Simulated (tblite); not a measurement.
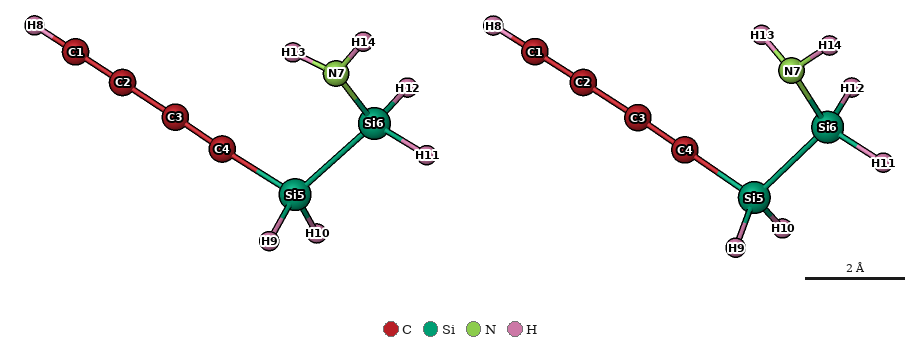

Two geometries of C₄H₇NSi₂, drawn at one scale. One is the start of a relaxation, the other its converged end. The picture is a ball-and-stick view, seen at a tilt.

Level of theory: tblite, GFN2-xTB geometry optimisation, gas phase. 

Which one is relaxed?

The left one is the relaxed one. H13 moves most after the best rigid fit: 0.42 Å. By element the largest moves are H 0.42 Å, Si 0.18 Å, N 0.14 Å, C 0.07 Å. Near-neighbour distances that change, for instance: Si5–Si6 2.233 → 2.306 Å, Si6–N7 1.788 → 1.725 Å, N7–H14 1.063 → 1.007 Å, N7–H13 1.052 → 1.007 Å. Among the angles between lasting bonds that change: Si6–N7–H14 109.0° → 119.1°, N7–Si6–H11 112.0° → 103.6°, C4–Si5–H9 112.6° → 104.7°. Over 59 geometry steps the energy falls by 10.9 kcal/mol. The run took 0.33 s on 1 thread of Arm Neoverse V2, with other jobs on the host.
